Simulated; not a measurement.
# Dielectric response of AlAs (110) films, part 3 of 5

Wanted: ε of zincblende AlAs (110) by finite fields on slabs, and the band edges against the vacuum where run.

Plane-wave DFT, PBE, built-in PAW (the session's first sound run).

So far, gap on the k-mesh (eV): step 2 (relaxing the film, 10 atoms, units 5) 0.726; step 4 (applied field, field 0.1 V/Å) 0.724; step 5 (applied field, field -0.1 V/Å) 0.724; step 7 (field 0.05 V/Å, other threshold, other force threshold) 0.726; step 8 (field -0.05 V/Å, other threshold, other force threshold) 0.726.

### Step 10. Relaxation, 16 atoms, units 8

This step: plane-wave DFT, PBE, built-in PAW.

System of this step: AlAs (110), 8 units. The cell holds 16 atoms: 8 Al and 8 As. Cell: a = 4.002 Å, b = 5.660 Å, c = 32.008 Å, α = 90.0°, β = 90.0°, γ = 90.0°. It derives from AlAs (zincblende AlAs). Vacuum lies along c.

The next thickness, treated alike, so that differences show the interior and the faces cancel.

Contents of input.yaml:

```yaml
crystal:
  lattice:
    - [4.00222438, 0.0, 0.0]
    - [0.0, 5.66, 0.0]
    - [0.0, 0.0, 32.0077853353]
  atoms:
    - { symbol: Al, position: [0.5, 0.5, 0.2811815908] }
    - { symbol: As, position: [0.0, 0.75, 0.2811815908] }
    - { symbol: Al, position: [0.0, 0.0, 0.3437011363] }
    - { symbol: As, position: [0.5, 0.25, 0.3437011363] }
    - { symbol: Al, position: [0.5, 0.5, 0.4062206818] }
    - { symbol: As, position: [0.0, 0.75, 0.4062206818] }
    - { symbol: Al, position: [0.0, 0.0, 0.4687402273] }
    - { symbol: As, position: [0.5, 0.25, 0.4687402273] }
    - { symbol: Al, position: [0.5, 0.5, 0.5312597727] }
    - { symbol: As, position: [0.0, 0.75, 0.5312597727] }
    - { symbol: Al, position: [0.0, 0.0, 0.5937793182] }
    - { symbol: As, position: [0.5, 0.25, 0.5937793182] }
    - { symbol: Al, position: [0.5, 0.5, 0.6562988637] }
    - { symbol: As, position: [0.0, 0.75, 0.6562988637] }
    - { symbol: Al, position: [0.0, 0.0, 0.7188184092] }
    - { symbol: As, position: [0.5, 0.25, 0.7188184092] }
kpoints:
  mp_grid: { grid: [8, 6, 1] }
hamiltonian:
  xc: pbe
scf:
  occupations: { method: fixed }
  convergence: { dr2_threshold: 1.0e-09 }
efield:
  axis: 3
  dipole_correction: true
  ramp_position: 0.97
  ramp_width: 0.06
relax:
  f_tol: 0.003
  max_steps: 100
output:
  write_potential: true
  write_density: true
  volumetric_format: npy
```

On the command line:

```console
$ dft run input.yaml --threads 4 --pin off --max-ram 8192MiB --backend cpu --events-out ev --progress --plain --runs-dir out
```

Numbers of over 12 decimals in the logs are rounded to 6 here.

Log:

```text
[...]
Crystal: 16 atoms, lattice volume = 725.059 Å³
Basis set: ecut = 420 eV, 14253 PW (Γ), exchange–correlation on 54×80×432 points (8 copies of the dense FFT grid, shifted against one another)
Bands: 88, of which v1, the nominal top of the filled ones, is band 72 counted from 1 (71 counted from 0)
Symmetry: 2 space group operations
[...]
- { symbol: Al, position: [0.5, 0.485714, 0.532706] }
    - { symbol: As, position: [0.0, 0.738694, 0.531123] }
    - { symbol: Al, position: [0.0, -0.013843, 0.594575] }
    - { symbol: As, position: [0.5, 0.241506, 0.596843] }
    - { symbol: Al, position: [0.5, 0.480299, 0.662743] }
    - { symbol: As, position: [0.0, 0.734978, 0.658364] }
    - { symbol: Al, position: [0.0, 0.062986, 0.707716] }
    - { symbol: As, position: [0.5, 0.269666, 0.730813] }
[key lines of the parts left out:]
SCF converged after 7 iterations
Free energy (F): -43154.869348 eV
Fermi energy:    0.625614 eV
Dipole field:    D = -0.000005 V/Å  (p = -0.000021 e·Å, saw-weighted, corrected)
Work function:   Φ+ = 5.2176 eV   Φ− = 5.2174 eV
```

Run time: 4.4 min. Hardware: 4 threads of Arm Neoverse V1, shared host; peak memory 1.9 GiB.

Step by step:

| step | energy less that of the first step (eV) | largest force component (eV/Å) |
| --- | --- | --- |
| 1 | 0.0000 | 1.3739 |
| 2 | -0.9614 | 0.8109 |
| 3 | -1.3874 | 0.2664 |
| 4 | -1.4685 | 0.0858 |
| 5 | -1.4710 | 0.0899 |
| 6 | -1.4734 | 0.0058 |
| 7 | -1.4734 | 0.0009 |

The run keeps the 2 symmetry operations that it works with, so distortions that break them were not tested.

The atoms that moved most (Å):

| atom | dx | dy | dz | length |
| --- | --- | --- | --- | --- |
| Al1 | 0.000 | 0.357 | 0.355 | 0.503 |
| Al15 | 0.000 | 0.356 | -0.355 | 0.503 |
| As2 | 0.000 | 0.111 | -0.384 | 0.400 |
| As16 | 0.000 | 0.111 | 0.384 | 0.400 |
| Al13 | 0.000 | -0.112 | 0.206 | 0.234 |
| Al3 | 0.000 | -0.112 | -0.206 | 0.234 |
| As12 | 0.000 | -0.048 | 0.098 | 0.109 |
| As6 | 0.000 | -0.048 | -0.098 | 0.109 |

The relaxation took 7 steps and lowered the energy by 1.5 eV; the largest force on the free atoms ends at 8.9e-4 eV/Å.

The gap is 0.93 eV, with the valence edge 5.22 eV and the conduction edge 4.28 eV under the upper vacuum level.

### Step 11. The relaxed film, single point, 16 atoms, units 8

The next thickness, treated alike, so that differences show the interior and the faces cancel.

Contents of input.yaml:

```yaml
crystal:
  lattice:
    - [4.00222438, 0.0, 0.0]
    - [0.0, 5.66, 0.0]
    - [0.0, 0.0, 32.0077853353]
  atoms:
    - { symbol: Al, position: [0.5, 0.5629859409, 0.2922835205] }
    - { symbol: As, position: [0.0, 0.7696664812, 0.2691870736] }
    - { symbol: Al, position: [0.0, -0.0197004001, 0.337257441] }
    - { symbol: As, position: [0.5, 0.2349779871, 0.3416364995] }
    - { symbol: Al, position: [0.5, 0.48615722, 0.4054246842] }
    - { symbol: As, position: [0.0, 0.7415058953, 0.4031573246] }
    - { symbol: Al, position: [0.0, -0.0142863637, 0.4672938503] }
    - { symbol: As, position: [0.5, 0.2386935817, 0.4688767353] }
    - { symbol: Al, position: [0.5, 0.485713613, 0.5327061425] }
    - { symbol: As, position: [0.0, 0.7386935617, 0.5311232741] }
    - { symbol: Al, position: [0.0, -0.0138428448, 0.5945753108] }
    - { symbol: As, position: [0.5, 0.2415058342, 0.5968426847] }
    - { symbol: Al, position: [0.5, 0.4802994878, 0.6627425506] }
    - { symbol: As, position: [0.0, 0.7349778783, 0.6583635093] }
    - { symbol: Al, position: [0.0, 0.0629857989, 0.7077164757] }
    - { symbol: As, position: [0.5, 0.2696663286, 0.7308129234] }
kpoints:
  mp_grid: { grid: [8, 6, 1] }
hamiltonian:
  xc: pbe
scf:
  occupations: { method: fixed }
  convergence: { dr2_threshold: 1.0e-09 }
efield:
  axis: 3
  dipole_correction: true
  ramp_position: 0.97
  ramp_width: 0.06
output:
  eigenvalues: true
  write_potential: true
  write_density: true
  volumetric_format: npy
  elf: true
```

Log:

```text
[...]
Crystal: 16 atoms, lattice volume = 725.059 Å³
Basis set: ecut = 420 eV, 14253 PW (Γ)
Bands: 88, of which v1, the nominal top of the filled ones, is band 72 counted from 1 (71 counted from 0)
Symmetry: 2 space group operations
k-points: 20 of 48 (time reversal used)
[...]
k-point 0: bands = [... 68 lower, 0.3013, 0.3926, 0.5298, 0.6256, 2.1371, 2.3928, 2.5551, 2.7296, ... 12 higher]
  k-point 1: bands = [... 68 lower, 0.2183, 0.3137, 0.3699, 0.4096, 2.2599, 2.5745, 2.8687, 2.9782, ... 12 higher]
  k-point 2: bands = [... 68 lower, -0.0020, 0.0060, 0.0538, 0.1686, 2.5403, 2.7217, 3.0149, 3.0442, ... 12 higher]
  k-point 19: bands = [... 68 lower, -0.3558, -0.3557, 0.0019, 0.0019, 2.3761, 2.3761, 3.3855, 3.3855, ... 12 higher]
[key lines of the parts left out:]
SCF converged after 11 iterations
Free energy (F): -43154.869521 eV
Fermi energy:    0.625646 eV
Dipole field:    D = -0.000006 V/Å  (p = -0.000024 e·Å, saw-weighted, corrected)
Work function:   Φ+ = 5.2175 eV   Φ− = 5.2173 eV
```

Wall time 62 s (4 threads); peak memory 2.3 GiB; 4.1 min of CPU time.

The gap is 0.93 eV, with the valence edge 5.22 eV and the conduction edge 4.28 eV under the upper vacuum level.

### Step 12. Atoms held, 16 atoms, units 8, field 0.1 V/Å

Changes to input.yaml since step 11:

```diff
@@ -28,3 +28,3 @@
   occupations: { method: fixed }
-  convergence: { dr2_threshold: 1.0e-09 }
+  convergence: { dr2_threshold: 1.0e-10 }
 efield:
@@ -34,4 +34,4 @@
   ramp_width: 0.06
+  amplitude: 0.1
 output:
-  eigenvalues: true
   write_potential: true
@@ -39,2 +39 @@
   volumetric_format: npy
-  elf: true
```

Log:

```text
[...]
Crystal: 16 atoms, lattice volume = 725.059 Å³
Basis set: ecut = 420 eV, 14253 PW (Γ)
Bands: 88, of which v1, the nominal top of the filled ones, is band 72 counted from 1 (71 counted from 0)
Symmetry: 2 space group operations
k-points: 20 of 48 (time reversal used)
[...]
k-point 0: bands = [... 68 lower, 0.3001, 0.3969, 0.5232, 0.6364, 2.1310, 2.3877, 2.5538, 2.7349, ... 12 higher]
  k-point 1: bands = [... 68 lower, 0.2160, 0.3197, 0.3551, 0.4308, 2.2534, 2.5756, 2.8482, 2.9967, ... 12 higher]
  k-point 2: bands = [... 68 lower, -0.0276, 0.0389, 0.0512, 0.1846, 2.5282, 2.7299, 2.9818, 3.0685, ... 12 higher]
  k-point 19: bands = [... 68 lower, -0.3858, -0.3218, -0.0527, 0.0570, 2.3245, 2.4252, 3.3803, 3.3878, ... 12 higher]
[key lines of the parts left out:]
SCF converged after 14 iterations
Free energy (F): -43154.879194 eV
Fermi energy:    0.636366 eV
Dipole field:    D = 0.048277 V/Å  (p = 0.193441 e·Å, saw-weighted, corrected)
```

Run time: 68 s. Hardware: 4 threads; peak memory 2.3 GiB.

The dipole is 0.193 e·Å, and the gap on the mesh 0.868 eV.

### Step 13. Single point, 16 atoms, units 8, field -0.1 V/Å

Changes to input.yaml since step 12:

```diff
@@ -34,3 +34,3 @@
   ramp_width: 0.06
-  amplitude: 0.1
+  amplitude: -0.1
 output:
```

Log:

```text
[...]
Crystal: 16 atoms, lattice volume = 725.059 Å³
Basis set: ecut = 420 eV, 14253 PW (Γ)
Bands: 88, of which v1, the nominal top of the filled ones, is band 72 counted from 1 (71 counted from 0)
Symmetry: 2 space group operations
k-points: 20 of 48 (time reversal used)
[...]
k-point 0: bands = [... 68 lower, 0.3001, 0.3969, 0.5232, 0.6364, 2.1310, 2.3877, 2.5538, 2.7349, ... 12 higher]
  k-point 1: bands = [... 68 lower, 0.2160, 0.3197, 0.3551, 0.4308, 2.2534, 2.5756, 2.8483, 2.9967, ... 12 higher]
  k-point 2: bands = [... 68 lower, -0.0276, 0.0389, 0.0512, 0.1846, 2.5282, 2.7299, 2.9818, 3.0685, ... 12 higher]
  k-point 19: bands = [... 68 lower, -0.3858, -0.3218, -0.0527, 0.0571, 2.3245, 2.4252, 3.3804, 3.3877, ... 12 higher]
[key lines of the parts left out:]
SCF converged after 14 iterations
Free energy (F): -43154.879193 eV
Fermi energy:    0.636364 eV
Dipole field:    D = -0.048275 V/Å  (p = -0.193433 e·Å, saw-weighted, corrected)
```

Run time: 68 s. Hardware: 4 threads; peak memory 2.3 GiB; 4.5 min of CPU time.

The dipole is -0.193 e·Å, and the gap on the mesh 0.868 eV.

### Step 14. Response with the atoms held, 16 atoms, units 8

This step: plane-wave DFT, PBE, built-in PAW; response to a field along the normal, atoms held.

Local field over the applied field, running mean. From the potentials at -0.1 and 0.1 V/Å; running mean over 2.001 Å, taken twice. The local field over applied field by z:

| z (Å) | local field over applied field |
| --- | --- |
| 4 | 0.998 |
| 5 | 0.986 |
| 6 | 0.918 |
| 7 | 0.708 |
| 8 | 0.391 |
| 9 | 0.152 |
| 10 | 0.0821 |
| 11 | 0.0934 |
| 12 | 0.0983 |
| 13 | 0.0966 |
| 14 | 0.0997 |
| 15 | 0.102 |
| 16 | 0.103 |
| 17 | 0.103 |
| 18 | 0.0997 |
| 19 | 0.0966 |
| 20 | 0.0983 |
| 21 | 0.0935 |
| 22 | 0.0820 |
| 23 | 0.151 |
| 24 | 0.389 |
| 25 | 0.706 |
| 26 | 0.917 |
| 27 | 0.986 |

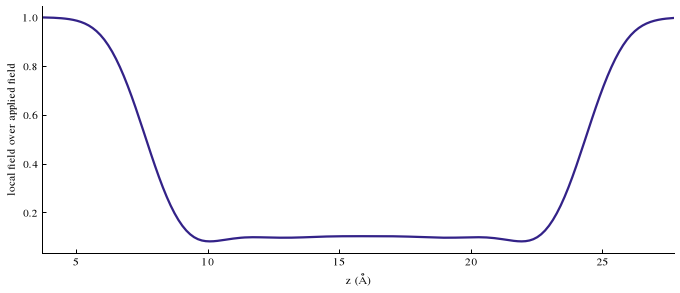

Local field over applied field against z.

The induced dipole is that of a conductor 15.45 Å thick.

### Step 15. Relaxing the film, 24 atoms, units 12

This step: plane-wave DFT, PBE, built-in PAW.

System of this step: AlAs (110), 12 units. The cell holds 24 atoms: 12 Al and 12 As. Cell: a = 4.002 Å, b = 5.660 Å, c = 40.012 Å, α = 90.0°, β = 90.0°, γ = 90.0°. It derives from AlAs (zincblende AlAs). Vacuum lies along c.

The next thickness, treated alike, so that differences show the interior and the faces cancel.

Contents of input.yaml:

```yaml
crystal:
  lattice:
    - [4.00222438, 0.0, 0.0]
    - [0.0, 5.66, 0.0]
    - [0.0, 0.0, 40.0122340983]
  atoms:
    - { symbol: Al, position: [0.5, 0.5, 0.2249312042] }
    - { symbol: As, position: [0.0, 0.75, 0.2249312042] }
    - { symbol: Al, position: [0.0, 0.0, 0.2749437126] }
    - { symbol: As, position: [0.5, 0.25, 0.2749437126] }
    - { symbol: Al, position: [0.5, 0.5, 0.3249562209] }
    - { symbol: As, position: [0.0, 0.75, 0.3249562209] }
    - { symbol: Al, position: [0.0, 0.0, 0.3749687292] }
    - { symbol: As, position: [0.5, 0.25, 0.3749687292] }
    - { symbol: Al, position: [0.5, 0.5, 0.4249812375] }
    - { symbol: As, position: [0.0, 0.75, 0.4249812375] }
    - { symbol: Al, position: [0.0, 0.0, 0.4749937458] }
    - { symbol: As, position: [0.5, 0.25, 0.4749937458] }
    - { symbol: Al, position: [0.5, 0.5, 0.5250062542] }
    - { symbol: As, position: [0.0, 0.75, 0.5250062542] }
    - { symbol: Al, position: [0.0, 0.0, 0.5750187625] }
    - { symbol: As, position: [0.5, 0.25, 0.5750187625] }
    - { symbol: Al, position: [0.5, 0.5, 0.6250312708] }
    - { symbol: As, position: [0.0, 0.75, 0.6250312708] }
    - { symbol: Al, position: [0.0, 0.0, 0.6750437791] }
    - { symbol: As, position: [0.5, 0.25, 0.6750437791] }
    - { symbol: Al, position: [0.5, 0.5, 0.7250562874] }
    - { symbol: As, position: [0.0, 0.75, 0.7250562874] }
    - { symbol: Al, position: [0.0, 0.0, 0.7750687958] }
    - { symbol: As, position: [0.5, 0.25, 0.7750687958] }
kpoints:
  mp_grid: { grid: [8, 6, 1] }
hamiltonian:
  xc: pbe
scf:
  occupations: { method: fixed }
  convergence: { dr2_threshold: 1.0e-09 }
efield:
  axis: 3
  dipole_correction: true
  ramp_position: 0.97
  ramp_width: 0.06
relax:
  f_tol: 0.003
  max_steps: 100
output:
  write_potential: true
  write_density: true
  volumetric_format: npy
```

Log:

```text
[...]
Crystal: 24 atoms, lattice volume = 906.381 Å³
Basis set: ecut = 420 eV, 17815 PW (Γ), exchange–correlation on 54×80×540 points (8 copies of the dense FFT grid, shifted against one another)
Bands: 132, of which v1, the nominal top of the filled ones, is band 108 counted from 1 (107 counted from 0)
Symmetry: 2 space group operations
[...]
- { symbol: Al, position: [0.5, 0.489445, 0.627944] }
    - { symbol: As, position: [0.0, 0.742491, 0.627052] }
    - { symbol: Al, position: [0.0, -0.00973437, 0.677737] }
    - { symbol: As, position: [0.5, 0.245658, 0.679348] }
    - { symbol: Al, position: [0.5, 0.484291, 0.732096] }
    - { symbol: As, position: [0.0, 0.739000, 0.728728] }
    - { symbol: Al, position: [0.0, 0.067028, 0.768178] }
    - { symbol: As, position: [0.5, 0.273941, 0.786577] }
[key lines of the parts left out:]
SCF converged after 7 iterations
Free energy (F): -64733.306784 eV
Fermi energy:    1.792615 eV
Dipole field:    D = -0.000000 V/Å  (p = -0.000002 e·Å, saw-weighted, corrected)
Work function:   Φ+ = 5.2125 eV   Φ− = 5.2125 eV
```

It took 9.2 min on 4 threads; peak memory 3.2 GiB.

Relaxation path:

| step | energy less that of the first step (eV) | largest force component (eV/Å) |
| --- | --- | --- |
| 1 | 0.0000 | 1.3790 |
| 2 | -0.9592 | 0.8165 |
| 3 | -1.3932 | 0.2772 |
| 4 | -1.5005 | 0.0932 |
| 5 | -1.5025 | 0.0918 |
| 6 | -1.5049 | 0.0092 |
| 7 | -1.5049 | 0.0010 |

Forces are held to the 2 operations that the run works with; a distortion that breaks them can't arise in this run.

The atoms that moved most (Å):

| atom | dx | dy | dz | length |
| --- | --- | --- | --- | --- |
| As24 | 0.000 | 0.136 | 0.460 | 0.480 |
| As2 | 0.000 | 0.136 | -0.460 | 0.480 |
| Al23 | 0.000 | 0.379 | -0.276 | 0.469 |
| Al1 | 0.000 | 0.379 | 0.276 | 0.469 |
| Al21 | 0.000 | -0.089 | 0.282 | 0.295 |
| Al3 | 0.000 | -0.089 | -0.282 | 0.295 |
| As20 | 0.000 | -0.025 | 0.172 | 0.174 |
| As6 | 0.000 | -0.025 | -0.172 | 0.174 |

Running mean over 2.001 Å of the planar mean; the ramp of the sawtooth is left out. The electron's electrostatic potential energy less the highest filled level by z:

| z (Å) | electron's electrostatic potential energy less the highest filled level (eV) |
| --- | --- |
| 5.0 | 5.21 |
| 7.5 | 3.22 |
| 10.0 | -1.86 |
| 12.5 | -1.11 |
| 15.0 | -1.24 |
| 17.5 | -1.19 |
| 20.0 | -1.18 |
| 22.5 | -1.19 |
| 25.0 | -1.23 |
| 27.5 | -1.12 |
| 30.0 | -1.86 |
| 32.5 | 3.19 |
| 35.0 | 5.21 |

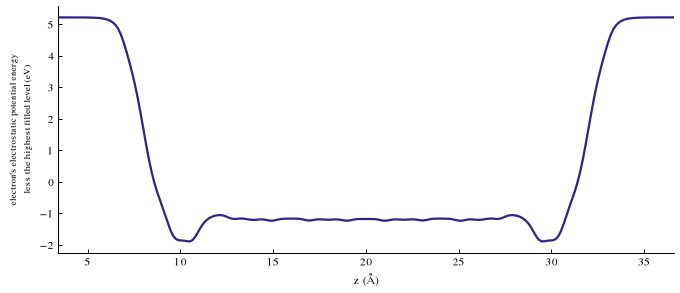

Electron's electrostatic potential energy less the highest filled level, plotted against z.

The relaxation took 7 steps and lowered the energy by 1.5 eV; the largest force on the free atoms ends at 0.0010 eV/Å.

The gap is 0.92 eV, with the valence edge 5.21 eV and the conduction edge 4.29 eV under the upper vacuum level.

### Step 16. The series together

Times are for 4 threads of Arm Neoverse V1, shared host. Results by setting:

| no. | units | gap by band count (eV) | ionisation energy, upper face (eV) | electron affinity, upper face (eV) | time | memory (GiB) |
| --- | --- | --- | --- | --- | --- | --- |
| 1 | 5 | 0.7261 | 5.224 | 4.498 | 1.9 min | 1.3 |
| 2 | 8 | 0.9332 | 5.218 | 4.284 | 4.4 min | 1.9 |
| 3 | 12 | 0.9245 | 5.212 | 4.288 | 9.2 min | 3.2 |

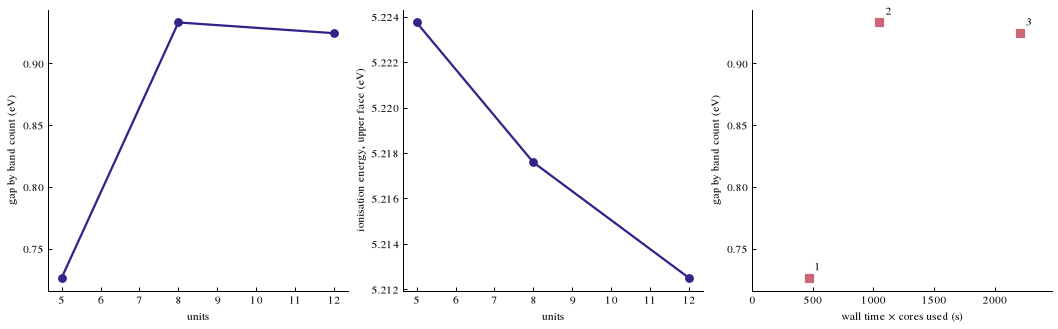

The series as plots; the last panel sets the first result against cost, with the runs numbered as in the table.

The valence density, planar mean (5) oscillates, so the rows of the table below give means over windows of 2.17 Å about each position, cut where the curve ends. Its maxima inside the range that stand out by 2 % of the span (Å: e/Å³): 8.7: 0.813, 11.0: 0.838, 13.0: 0.831, 15.0: 0.838, 17.3: 0.813. Its minima: 9.7: 0.158, 12.0: 0.166, 14.0: 0.166, 16.3: 0.158.

The runs together. Table of valence density, planar mean by z; means over each step:

| z (Å) | 5 (e/Å³) | 8 (e/Å³) | 12 (e/Å³) |
| --- | --- | --- | --- |
| 3.25 | 9.6e-7 | 1.2e-6 | 1.5e-6 |
| 5.42 | 4.0e-4 | 4.9e-4 | 6.0e-4 |
| 7.59 | 0.163 | 0.187 | 0.213 |
| 9.77 | 0.342 | 0.332 | 0.336 |
| 11.93 | 0.416 | 0.434 | 0.429 |
| 14.11 | 0.415 | 0.391 | 0.391 |
| 16.27 | 0.343 | 0.411 | 0.400 |
| 18.45 | 0.150 | 0.381 | 0.383 |
| 20.62 | 3.6e-4 | 0.392 | 0.382 |
| 22.79 | 8.8e-7 | 0.357 | 0.378 |
| 24.95 | 0 | 0.0461 | 0.395 |

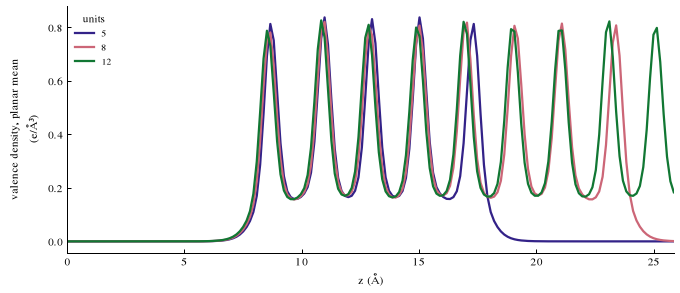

Valence density, planar mean, plotted against z.

(Part 3 of 5 ends here.)

[Logs are printed without paths, hosts, clocks, repeated set-up lines and the standing remarks that a program may print on its own settings, such as how far it seeks lower states.]

[Hosts, paths, dates, database ids (printed as entryN), source tags and the programs' standing remarks are cut or masked in the printed files.]

[Maps of the electrostatic potential energy from the program leave out the sawtooth potential of an applied field or a dipole correction, so their vacuum need not be flat; planar profiles and work functions include it.]
